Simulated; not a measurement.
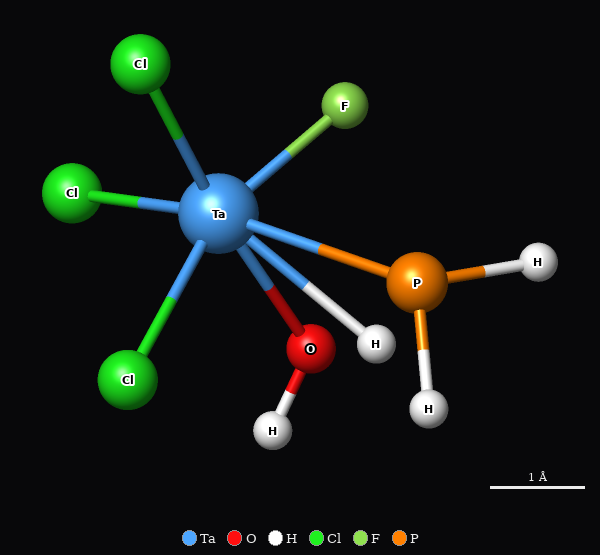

Figure 1. The structure as given in the input (ball-and-stick view, seen at a tilt). Sticks mark near contacts. Bond lengths as drawn: Cl–Ta 2.31 to 2.36 Å, F–Ta 1.89 Å, H–O 0.98 Å, H–P 1.43 Å, H–Ta 2.20 Å, O–Ta 2.13 Å and P–Ta 2.70 Å.

**Molecular dynamics, with input and output: TaPH$_{4}$Cl$_{3}$OF (part 1 of 3)**

The run: molecular dynamics of TaPH$_{4}$Cl$_{3}$OF. Method and program: RKS PBE/def2-SVP.

It belongs to a series of runs on one base structure; here: dynamics from the highest image of the converged band.

The program's output:
```
Engine: dft, aarch64-unknown-linux-gnu
Functional definition: PBE
  parameter kappa = 0.804
  parameter beta = 0.06672455060314922
  exchange = pbe_x(kappa = kappa, mu = beta*pi^2/3)
  correlation = pbe_c(beta = beta)
1619 factors; their error is unknown
mean field evaluation 1: about -53194.7287 eV, gradient 6.5e1 eV
mean field evaluation 2: about -52969.4642 eV, gradient 2.9e2 eV
mean field evaluation 4: about -53200.5373 eV, gradient 2.8e1 eV
mean field evaluation 8: about -53202.6006 eV, gradient 6.1e-1 eV
mean field evaluation 16: about -53202.5252 eV, gradient 2.4e-3 eV
mean field -53202.52524513 eV, -1955.1567407915 hartree, gradient 3.4e-5 eV, S^2 0.000000; 0 other end points of the search recorded, 0 dependent functions left out
the calculation of the forces begins
reference -53202.52530989 eV, -1955.1567431715 hartree; 50, 50 occupied and 102, 102 virtual orbitals, 1619 factors
md step     0: t =     0.00 fs  T =   300.0 K  F+E_penalty+E_count = -53202.52524513 eV  E_kin = 0.349002 eV  conserved = -53202.17624313 eV  (32 SCF iters)
these checks for a lower state are left out or cut short: starts, cluster_reference, orbital_swaps, neighbouring_geometries, increment
1619 factors; their error is unknown
mean field -53202.52213593 eV, -1955.1566265309 hartree, gradient 1.8e-5 eV, S^2 0.000000; 0 other end points of the search recorded, 0 dependent functions left out
the calculation of the forces begins
reference -53202.52220074 eV, -1955.1566289123 hartree; 50, 50 occupied and 102, 102 virtual orbitals, 1619 factors
md step     1: t =     0.50 fs  T =   297.3 K  F+E_penalty+E_count = -53202.52213593 eV  E_kin = 0.345916 eV  conserved = -53202.17622005 eV  (34 SCF iters)
[... from here on the SCF iterations and repeated set-up lines of each step are left out, up to the last step ...]
md step     2: t =     1.00 fs  T =   289.7 K  F+E_penalty+E_count = -53202.51315826 eV  E_kin = 0.337028 eV  conserved = -53202.17613040 eV  (34 SCF iters)
md step     3: t =     1.50 fs  T =   278.3 K  F+E_penalty+E_count = -53202.49976284 eV  E_kin = 0.323769 eV  conserved = -53202.17599398 eV  (33 SCF iters)
md step     4: t =     2.00 fs  T =   265.0 K  F+E_penalty+E_count = -53202.48411416 eV  E_kin = 0.308268 eV  conserved = -53202.17584642 eV  (34 SCF iters)
md step     5: t =     2.50 fs  T =   251.7 K  F+E_penalty+E_count = -53202.46853847 eV  E_kin = 0.292812 eV  conserved = -53202.17572610 eV  (34 SCF iters)
md step     6: t =     3.00 fs  T =   240.1 K  F+E_penalty+E_count = -53202.45493217 eV  E_kin = 0.279272 eV  conserved = -53202.17566008 eV  (34 SCF iters)
md step     7: t =     3.50 fs  T =   231.0 K  F+E_penalty+E_count = -53202.44434574 eV  E_kin = 0.268690 eV  conserved = -53202.17565582 eV  (34 SCF iters)
md step     8: t =     4.00 fs  T =   224.5 K  F+E_penalty+E_count = -53202.43687792 eV  E_kin = 0.261179 eV  conserved = -53202.17569894 eV  (34 SCF iters)
md step     9: t =     4.50 fs  T =   220.2 K  F+E_penalty+E_count = -53202.43188560 eV  E_kin = 0.256122 eV  conserved = -53202.17576356 eV  (34 SCF iters)
md step    10: t =     5.00 fs  T =   217.1 K  F+E_penalty+E_count = -53202.42837646 eV  E_kin = 0.252553 eV  conserved = -53202.17582374 eV  (34 SCF iters)
md step    11: t =     5.50 fs  T =   214.5 K  F+E_penalty+E_count = -53202.42541072 eV  E_kin = 0.249549 eV  conserved = -53202.17586212 eV  (34 SCF iters)
md step    12: t =     6.00 fs  T =   211.9 K  F+E_penalty+E_count = -53202.42237473 eV  E_kin = 0.246502 eV  conserved = -53202.17587279 eV  (33 SCF iters)
md step    13: t =     6.50 fs  T =   209.1 K  F+E_penalty+E_count = -53202.41907468 eV  E_kin = 0.243214 eV  conserved = -53202.17586025 eV  (33 SCF iters)
md step    14: t =     7.00 fs  T =   206.2 K  F+E_penalty+E_count = -53202.41567636 eV  E_kin = 0.239843 eV  conserved = -53202.17583360 eV  (33 SCF iters)
md step    15: t =     7.50 fs  T =   203.5 K  F+E_penalty+E_count = -53202.41257050 eV  E_kin = 0.236768 eV  conserved = -53202.17580202 eV  (34 SCF iters)
md step    16: t =     8.00 fs  T =   201.5 K  F+E_penalty+E_count = -53202.41024046 eV  E_kin = 0.234470 eV  conserved = -53202.17577000 eV  (34 SCF iters)
md step    17: t =     8.50 fs  T =   200.7 K  F+E_penalty+E_count = -53202.40918803 eV  E_kin = 0.233449 eV  conserved = -53202.17573876 eV  (34 SCF iters)
md step    18: t =     9.00 fs  T =   201.3 K  F+E_penalty+E_count = -53202.40991559 eV  E_kin = 0.234208 eV  conserved = -53202.17570766 eV  (33 SCF iters)
md step    19: t =     9.50 fs  T =   203.9 K  F+E_penalty+E_count = -53202.41292884 eV  E_kin = 0.237251 eV  conserved = -53202.17567825 eV  (34 SCF iters)
md step    20: t =    10.00 fs  T =   208.9 K  F+E_penalty+E_count = -53202.41869833 eV  E_kin = 0.243040 eV  conserved = -53202.17565873 eV  (34 SCF iters)
md step    21: t =    10.50 fs  T =   216.5 K  F+E_penalty+E_count = -53202.42753250 eV  E_kin = 0.251870 eV  conserved = -53202.17566221 eV  (33 SCF iters)
md step    22: t =    11.00 fs  T =   226.7 K  F+E_penalty+E_count = -53202.43937893 eV  E_kin = 0.263680 eV  conserved = -53202.17569939 eV  (33 SCF iters)
md step    23: t =    11.50 fs  T =   238.9 K  F+E_penalty+E_count = -53202.45364628 eV  E_kin = 0.277872 eV  conserved = -53202.17577401 eV  (33 SCF iters)
md step    24: t =    12.00 fs  T =   252.1 K  F+E_penalty+E_count = -53202.46915662 eV  E_kin = 0.293280 eV  conserved = -53202.17587642 eV  (33 SCF iters)
md step    25: t =    12.50 fs  T =   265.0 K  F+E_penalty+E_count = -53202.48430916 eV  E_kin = 0.308325 eV  conserved = -53202.17598390 eV  (33 SCF iters)
md step    26: t =    13.00 fs  T =   276.2 K  F+E_penalty+E_count = -53202.49743587 eV  E_kin = 0.321367 eV  conserved = -53202.17606869 eV  (33 SCF iters)
md step    27: t =    13.50 fs  T =   284.6 K  F+E_penalty+E_count = -53202.50723412 eV  E_kin = 0.331127 eV  conserved = -53202.17610730 eV  (34 SCF iters)
md step    28: t =    14.00 fs  T =   289.7 K  F+E_penalty+E_count = -53202.51313428 eV  E_kin = 0.337047 eV  conserved = -53202.17608708 eV  (33 SCF iters)
md step    29: t =    14.50 fs  T =   291.8 K  F+E_penalty+E_count = -53202.51549521 eV  E_kin = 0.339486 eV  conserved = -53202.17600964 eV  (34 SCF iters)
md step    30: t =    15.00 fs  T =   292.0 K  F+E_penalty+E_count = -53202.51557621 eV  E_kin = 0.339686 eV  conserved = -53202.17589013 eV  (34 SCF iters)
md step    31: t =    15.50 fs  T =   291.9 K  F+E_penalty+E_count = -53202.51529012 eV  E_kin = 0.339535 eV  conserved = -53202.17575464 eV  (33 SCF iters)
md step    32: t =    16.00 fs  T =   293.2 K  F+E_penalty+E_count = -53202.51678384 eV  E_kin = 0.341148 eV  conserved = -53202.17563538 eV  (33 SCF iters)
md step    33: t =    16.50 fs  T =   297.7 K  F+E_penalty+E_count = -53202.52193680 eV  E_kin = 0.346376 eV  conserved = -53202.17556095 eV  (33 SCF iters)
md step    34: t =    17.00 fs  T =   306.3 K  F+E_penalty+E_count = -53202.53191897 eV  E_kin = 0.356372 eV  conserved = -53202.17554736 eV  (33 SCF iters)
md step    35: t =    17.50 fs  T =   319.2 K  F+E_penalty+E_count = -53202.54695440 eV  E_kin = 0.371364 eV  conserved = -53202.17559074 eV  (33 SCF iters)
md step    36: t =    18.00 fs  T =   335.9 K  F+E_penalty+E_count = -53202.56638614 eV  E_kin = 0.390717 eV  conserved = -53202.17566945 eV  (33 SCF iters)
md step    37: t =    18.50 fs  T =   355.2 K  F+E_penalty+E_count = -53202.58901242 eV  E_kin = 0.413259 eV  conserved = -53202.17575305 eV  (34 SCF iters)
md step    38: t =    19.00 fs  T =   376.3 K  F+E_penalty+E_count = -53202.61354758 eV  E_kin = 0.437731 eV  conserved = -53202.17581658 eV  (34 SCF iters)
md step    39: t =    19.50 fs  T =   398.1 K  F+E_penalty+E_count = -53202.63900698 eV  E_kin = 0.463158 eV  conserved = -53202.17584856 eV  (34 SCF iters)
md step    40: t =    20.00 fs  T =   420.4 K  F+E_penalty+E_count = -53202.66488820 eV  E_kin = 0.489037 eV  conserved = -53202.17585160 eV  (33 SCF iters)
md step    41: t =    20.50 fs  T =   443.0 K  F+E_penalty+E_count = -53202.69114620 eV  E_kin = 0.515312 eV  conserved = -53202.17583417 eV  (34 SCF iters)
md step    42: t =    21.00 fs  T =   466.1 K  F+E_penalty+E_count = -53202.71807142 eV  E_kin = 0.542267 eV  conserved = -53202.17580398 eV  (33 SCF iters)
md step    43: t =    21.50 fs  T =   490.3 K  F+E_penalty+E_count = -53202.74617912 eV  E_kin = 0.570415 eV  conserved = -53202.17576434 eV  (33 SCF iters)
md step    44: t =    22.00 fs  T =   516.1 K  F+E_penalty+E_count = -53202.77615307 eV  E_kin = 0.600435 eV  conserved = -53202.17571788 eV  (34 SCF iters)
md step    45: t =    22.50 fs  T =   544.2 K  F+E_penalty+E_count = -53202.80880036 eV  E_kin = 0.633129 eV  conserved = -53202.17567089 eV  (34 SCF iters)
md step    46: t =    23.00 fs  T =   575.3 K  F+E_penalty+E_count = -53202.84495432 eV  E_kin = 0.669321 eV  conserved = -53202.17563374 eV  (33 SCF iters)
md step    47: t =    23.50 fs  T =   610.0 K  F+E_penalty+E_count = -53202.88530585 eV  E_kin = 0.709686 eV  conserved = -53202.17561939 eV  (34 SCF iters)
md step    48: t =    24.00 fs  T =   648.6 K  F+E_penalty+E_count = -53202.93019514 eV  E_kin = 0.754556 eV  conserved = -53202.17563910 eV  (34 SCF iters)
md step    49: t =    24.50 fs  T =   690.9 K  F+E_penalty+E_count = -53202.97943173 eV  E_kin = 0.803735 eV  conserved = -53202.17569700 eV  (33 SCF iters)
md step    50: t =    25.00 fs  T =   736.2 K  F+E_penalty+E_count = -53203.03221385 eV  E_kin = 0.856424 eV  conserved = -53202.17578976 eV  (33 SCF iters)
md step    51: t =    25.50 fs  T =   783.3 K  F+E_penalty+E_count = -53203.08717866 eV  E_kin = 0.911273 eV  conserved = -53202.17590517 eV  (34 SCF iters)
md step    52: t =    26.00 fs  T =   830.9 K  F+E_penalty+E_count = -53203.14258861 eV  E_kin = 0.966562 eV  conserved = -53202.17602621 eV  (33 SCF iters)
md step    53: t =    26.50 fs  T =   877.2 K  F+E_penalty+E_count = -53203.19660667 eV  E_kin = 1.020473 eV  conserved = -53202.17613341 eV  (33 SCF iters)
md step    54: t =    27.00 fs  T =   921.0 K  F+E_penalty+E_count = -53203.24759431 eV  E_kin = 1.071382 eV  conserved = -53202.17621250 eV  (31 SCF iters)
md step    55: t =    27.50 fs  T =   961.1 K  F+E_penalty+E_count = -53203.29433558 eV  E_kin = 1.118077 eV  conserved = -53202.17625860 eV  (32 SCF iters)
md step    56: t =    28.00 fs  T =   997.0 K  F+E_penalty+E_count = -53203.33611327 eV  E_kin = 1.159835 eV  conserved = -53202.17627808 eV  (33 SCF iters)
md step    57: t =    28.50 fs  T =  1028.4 K  F+E_penalty+E_count = -53203.37261107 eV  E_kin = 1.196325 eV  conserved = -53202.17628566 eV  (32 SCF iters)
md step    58: t =    29.00 fs  T =  1055.1 K  F+E_penalty+E_count = -53203.40369255 eV  E_kin = 1.227395 eV  conserved = -53202.17629724 eV  (33 SCF iters)
md step    59: t =    29.50 fs  T =  1076.9 K  F+E_penalty+E_count = -53203.42917034 eV  E_kin = 1.252850 eV  conserved = -53202.17632036 eV  (33 SCF iters)
md step    60: t =    30.00 fs  T =  1093.7 K  F+E_penalty+E_count = -53203.44869101 eV  E_kin = 1.272338 eV  conserved = -53202.17635293 eV  (33 SCF iters)
md step    61: t =    30.50 fs  T =  1104.9 K  F+E_penalty+E_count = -53203.46178076 eV  E_kin = 1.285396 eV  conserved = -53202.17638459 eV  (33 SCF iters)
md step    62: t =    31.00 fs  T =  1110.3 K  F+E_penalty+E_count = -53203.46801198 eV  E_kin = 1.291608 eV  conserved = -53202.17640380 eV  (32 SCF iters)
md step    63: t =    31.50 fs  T =  1109.5 K  F+E_penalty+E_count = -53203.46718383 eV  E_kin = 1.290779 eV  conserved = -53202.17640532 eV  (32 SCF iters)
md step    64: t =    32.00 fs  T =  1102.9 K  F+E_penalty+E_count = -53203.45941998 eV  E_kin = 1.283032 eV  conserved = -53202.17638847 eV  (32 SCF iters)
md step    65: t =    32.50 fs  T =  1090.7 K  F+E_penalty+E_count = -53203.44517092 eV  E_kin = 1.268814 eV  conserved = -53202.17635646 eV  (33 SCF iters)
md step    66: t =    33.00 fs  T =  1073.5 K  F+E_penalty+E_count = -53203.42514916 eV  E_kin = 1.248835 eV  conserved = -53202.17631370 eV  (33 SCF iters)
md step    67: t =    33.50 fs  T =  1052.1 K  F+E_penalty+E_count = -53203.40024530 eV  E_kin = 1.223982 eV  conserved = -53202.17626318 eV  (33 SCF iters)
md step    68: t =    34.00 fs  T =  1027.4 K  F+E_penalty+E_count = -53203.37146046 eV  E_kin = 1.195254 eV  conserved = -53202.17620630 eV  (32 SCF iters)
md step    69: t =    34.50 fs  T =  1000.3 K  F+E_penalty+E_count = -53203.33987290 eV  E_kin = 1.163731 eV  conserved = -53202.17614158 eV  (31 SCF iters)
md step    70: t =    35.00 fs  T =   971.8 K  F+E_penalty+E_count = -53203.30665161 eV  E_kin = 1.130585 eV  conserved = -53202.17606630 eV  (33 SCF iters)
md step    71: t =    35.50 fs  T =   943.1 K  F+E_penalty+E_count = -53203.27310139 eV  E_kin = 1.097124 eV  conserved = -53202.17597695 eV  (33 SCF iters)
md step    72: t =    36.00 fs  T =   915.3 K  F+E_penalty+E_count = -53203.24070897 eV  E_kin = 1.064834 eV  conserved = -53202.17587458 eV  (33 SCF iters)
md step    73: t =    36.50 fs  T =   890.0 K  F+E_penalty+E_count = -53203.21112722 eV  E_kin = 1.035360 eV  conserved = -53202.17576752 eV  (33 SCF iters)
md step    74: t =    37.00 fs  T =   868.5 K  F+E_penalty+E_count = -53203.18604839 eV  E_kin = 1.010378 eV  conserved = -53202.17567058 eV  (31 SCF iters)
md step    75: t =    37.50 fs  T =   852.2 K  F+E_penalty+E_count = -53203.16696446 eV  E_kin = 0.991361 eV  conserved = -53202.17560377 eV  (31 SCF iters)
md step    76: t =    38.00 fs  T =   841.8 K  F+E_penalty+E_count = -53203.15487089 eV  E_kin = 0.979291 eV  conserved = -53202.17558037 eV  (32 SCF iters)
md step    77: t =    38.50 fs  T =   837.6 K  F+E_penalty+E_count = -53203.15005126 eV  E_kin = 0.974448 eV  conserved = -53202.17560352 eV  (33 SCF iters)
md step    78: t =    39.00 fs  T =   839.3 K  F+E_penalty+E_count = -53203.15203786 eV  E_kin = 0.976376 eV  conserved = -53202.17566217 eV  (31 SCF iters)
md step    79: t =    39.50 fs  T =   845.9 K  F+E_penalty+E_count = -53203.15977953 eV  E_kin = 0.984041 eV  conserved = -53202.17573879 eV  (31 SCF iters)
md step    80: t =    40.00 fs  T =   856.2 K  F+E_penalty+E_count = -53203.17192363 eV  E_kin = 0.996108 eV  conserved = -53202.17581600 eV  (32 SCF iters)
md step    81: t =    40.50 fs  T =   869.2 K  F+E_penalty+E_count = -53203.18708853 eV  E_kin = 1.011204 eV  conserved = -53202.17588451 eV  (31 SCF iters)
md step    82: t =    41.00 fs  T =   883.7 K  F+E_penalty+E_count = -53203.20402271 eV  E_kin = 1.028080 eV  conserved = -53202.17594267 eV  (32 SCF iters)
md step    83: t =    41.50 fs  T =   898.8 K  F+E_penalty+E_count = -53203.22163797 eV  E_kin = 1.045643 eV  conserved = -53202.17599448 eV  (32 SCF iters)
md step    84: t =    42.00 fs  T =   913.7 K  F+E_penalty+E_count = -53203.23896198 eV  E_kin = 1.062919 eV  conserved = -53202.17604294 eV  (31 SCF iters)
md step    85: t =    42.50 fs  T =   927.5 K  F+E_penalty+E_count = -53203.25509168 eV  E_kin = 1.079004 eV  conserved = -53202.17608801 eV  (31 SCF iters)
md step    86: t =    43.00 fs  T =   939.6 K  F+E_penalty+E_count = -53203.26919838 eV  E_kin = 1.093073 eV  conserved = -53202.17612521 eV  (32 SCF iters)
md step    87: t =    43.50 fs  T =   949.4 K  F+E_penalty+E_count = -53203.28059997 eV  E_kin = 1.104452 eV  conserved = -53202.17614750 eV  (32 SCF iters)
md step    88: t =    44.00 fs  T =   956.5 K  F+E_penalty+E_count = -53203.28886884 eV  E_kin = 1.112719 eV  conserved = -53202.17614962 eV  (31 SCF iters)
md step    89: t =    44.50 fs  T =   960.8 K  F+E_penalty+E_count = -53203.29391170 eV  E_kin = 1.117779 eV  conserved = -53202.17613226 eV  (32 SCF iters)
md step    90: t =    45.00 fs  T =   962.6 K  F+E_penalty+E_count = -53203.29595754 eV  E_kin = 1.119853 eV  conserved = -53202.17610477 eV  (31 SCF iters)
md step    91: t =    45.50 fs  T =   962.2 K  F+E_penalty+E_count = -53203.29541742 eV  E_kin = 1.119335 eV  conserved = -53202.17608230 eV  (32 SCF iters)
md step    92: t =    46.00 fs  T =   959.8 K  F+E_penalty+E_count = -53203.29264616 eV  E_kin = 1.116564 eV  conserved = -53202.17608193 eV  (32 SCF iters)
md step    93: t =    46.50 fs  T =   955.5 K  F+E_penalty+E_count = -53203.28768731 eV  E_kin = 1.111576 eV  conserved = -53202.17611142 eV  (32 SCF iters)
md step    94: t =    47.00 fs  T =   949.0 K  F+E_penalty+E_count = -53203.28013882 eV  E_kin = 1.103973 eV  conserved = -53202.17616566 eV  (32 SCF iters)
md step    95: t =    47.50 fs  T =   939.5 K  F+E_penalty+E_count = -53203.26922707 eV  E_kin = 1.093002 eV  conserved = -53202.17622468 eV  (31 SCF iters)
md step    96: t =    48.00 fs  T =   926.5 K  F+E_penalty+E_count = -53203.25409958 eV  E_kin = 1.077838 eV  conserved = -53202.17626208 eV  (33 SCF iters)
md step    97: t =    48.50 fs  T =   909.4 K  F+E_penalty+E_count = -53203.23422136 eV  E_kin = 1.057965 eV  conserved = -53202.17625648 eV  (33 SCF iters)
md step    98: t =    49.00 fs  T =   888.4 K  F+E_penalty+E_count = -53203.20970395 eV  E_kin = 1.033504 eV  conserved = -53202.17619952 eV  (33 SCF iters)
md step    99: t =    49.50 fs  T =   864.2 K  F+E_penalty+E_count = -53203.18143187 eV  E_kin = 1.005332 eV  conserved = -53202.17609952 eV  (32 SCF iters)
md step   100: t =    50.00 fs  T =   838.1 K  F+E_penalty+E_count = -53203.15094106 eV  E_kin = 0.974964 eV  conserved = -53202.17597687 eV  (33 SCF iters)
md step   101: t =    50.50 fs  T =   811.7 K  F+E_penalty+E_count = -53203.12011071 eV  E_kin = 0.944255 eV  conserved = -53202.17585553 eV  (32 SCF iters)
md step   102: t =    51.00 fs  T =   786.6 K  F+E_penalty+E_count = -53203.09078541 eV  E_kin = 0.915028 eV  conserved = -53202.17575714 eV  (32 SCF iters)
md step   103: t =    51.50 fs  T =   764.0 K  F+E_penalty+E_count = -53203.06443851 eV  E_kin = 0.888743 eV  conserved = -53202.17569540 eV  (33 SCF iters)
md step   104: t =    52.00 fs  T =   744.7 K  F+E_penalty+E_count = -53203.04196051 eV  E_kin = 0.866288 eV  conserved = -53202.17567268 eV  (33 SCF iters)
md step   105: t =    52.50 fs  T =   728.9 K  F+E_penalty+E_count = -53203.02361305 eV  E_kin = 0.847931 eV  conserved = -53202.17568217 eV  (33 SCF iters)
md step   106: t =    53.00 fs  T =   716.4 K  F+E_penalty+E_count = -53203.00913577 eV  E_kin = 0.833425 eV  conserved = -53202.17571104 eV  (33 SCF iters)
md step   107: t =    53.50 fs  T =   706.8 K  F+E_penalty+E_count = -53202.99795613 eV  E_kin = 0.822211 eV  conserved = -53202.17574487 eV  (33 SCF iters)
md step   108: t =    54.00 fs  T =   699.4 K  F+E_penalty+E_count = -53202.98942008 eV  E_kin = 0.813647 eV  conserved = -53202.17577315 eV  (33 SCF iters)
md step   109: t =    54.50 fs  T =   693.8 K  F+E_penalty+E_count = -53202.98295516 eV  E_kin = 0.807161 eV  conserved = -53202.17579430 eV  (33 SCF iters)
md step   110: t =    55.00 fs  T =   689.6 K  F+E_penalty+E_count = -53202.97810684 eV  E_kin = 0.802294 eV  conserved = -53202.17581297 eV  (33 SCF iters)
md step   111: t =    55.50 fs  T =   686.5 K  F+E_penalty+E_count = -53202.97447177 eV  E_kin = 0.798636 eV  conserved = -53202.17583536 eV  (33 SCF iters)
md step   112: t =    56.00 fs  T =   684.0 K  F+E_penalty+E_count = -53202.97161259 eV  E_kin = 0.795751 eV  conserved = -53202.17586165 eV  (33 SCF iters)
```

Time and hardware: the PBE/def2-SVP dynamics run behind this (11 atoms in its input) took 9.1 min of wall time on 4 threads of Arm Neoverse V2, with a peak memory of 0.25 GiB. Launch command: `dft run input.yaml --threads 4 --pin off --max-ram 5120MiB --backend cpu --events-out ev --progress --plain --runs-dir out`. The host was shared, so the time is rough. The program was a development build.
